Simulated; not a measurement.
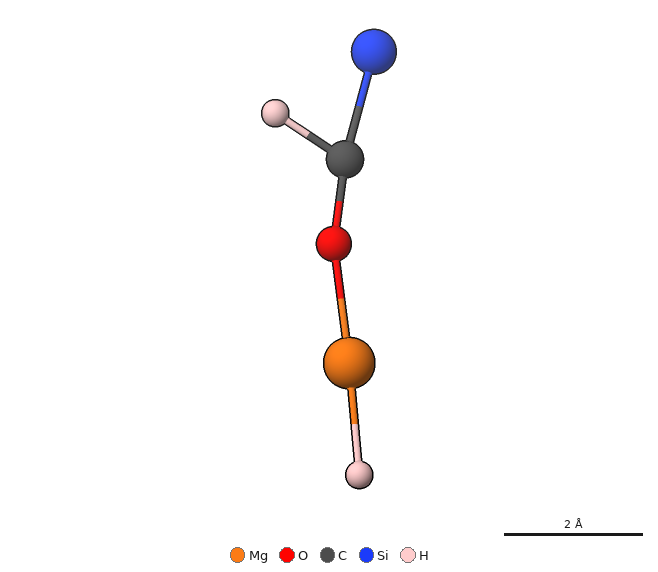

A ball-and-stick model of a molecule.

The geometry was computed by an optimisation with PBE0-D4/def2-TZVP. No frequency run is at hand to confirm it as a minimum.

**Count the atoms of each element.**

CH2MgOSi, 6 atoms: 1 carbon, 2 hydrogen, 1 magnesium, 1 oxygen and 1 silicon.

**How many bonds of each kind are drawn?**

1 Mg–O, 1 C–O, 1 Mg–H, 1 C–Si, 1 C–H. Sticks follow a distance rule.

The parts below concern this one geometry. Atoms keep their numbers from picture to picture.

### Charges

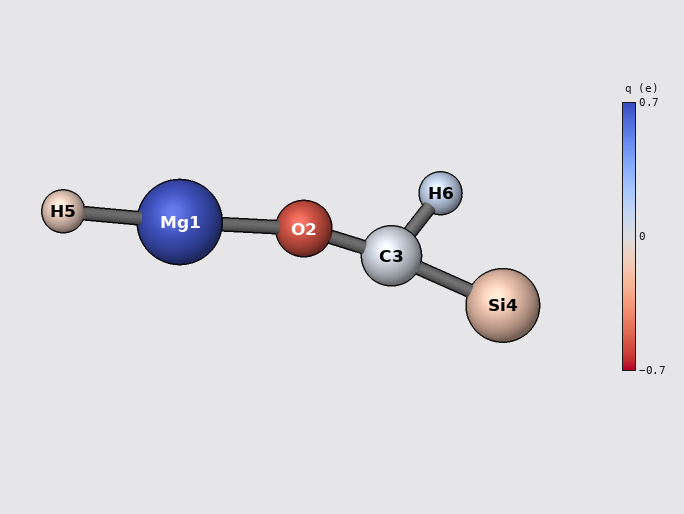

Atoms are coloured by their Mulliken charges. No frequency run is at hand to confirm it as a minimum. Level of theory: RKS PBE0-D4/def2-TZVP.

Give the Mulliken charges atom by atom.

```csv
atom,value (e)
Mg1,0.67
O2,−0.56
C3,0.04
Si4,−0.16
H5,−0.11
H6,0.11
```

### Dipole moment

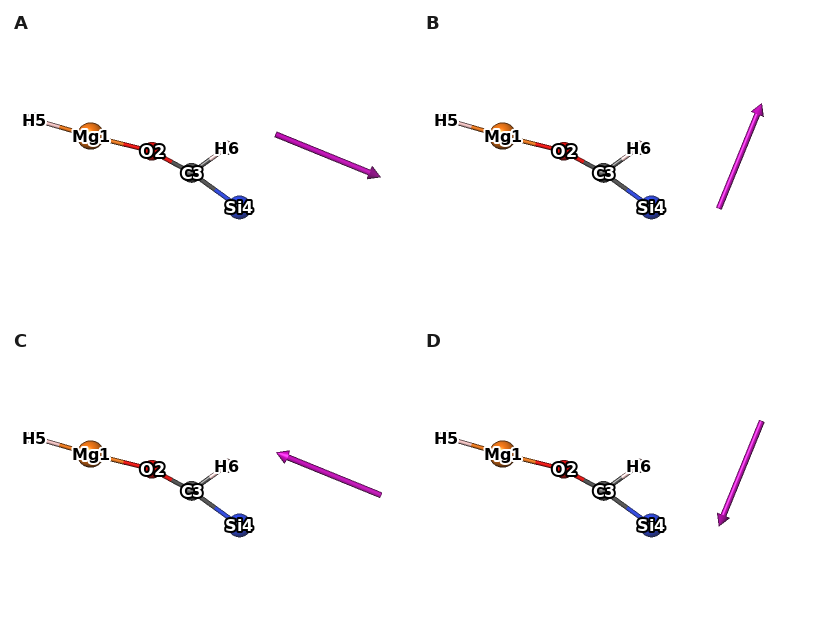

The same molecule four times, each with an arrow. No frequency run is at hand to confirm it as a minimum. Method: RKS PBE0-D4/def2-TZVP.

**Which arrow points along the dipole moment, from the negative to the positive end?**

C. The dipole moment is 3.13 D; it points from the side of Si4 to the side of H5 (the outermost atoms at the two ends).

### Electronic properties

No frequency run is at hand to confirm it as a minimum. Properties computed with RKS PBE0-D4/def2-TZVPP.

**Estimate the HOMO–LUMO gap.**

3.98 eV.

**Give the HOMO energy (Kohn–Sham orbital) at this level.**

−5.21 eV.

Mulliken values depend strongly on the basis set and can even reverse the polarity of a bond.

Wall time of the runs with 6 atoms in the input: PBE0-D4/def2-TZVPP, 2 s; PBE0-D4/def2-TZVP, 18 s. They ran on 2 threads of Arm Neoverse V2. Launch command: `dft run in.yaml --threads 2 --pin off --events-out ev --progress --plain --max-ram 4352MiB`. This isn't a like-for-like benchmark. The hosts were shared, so the times are rough. The program was a development build.
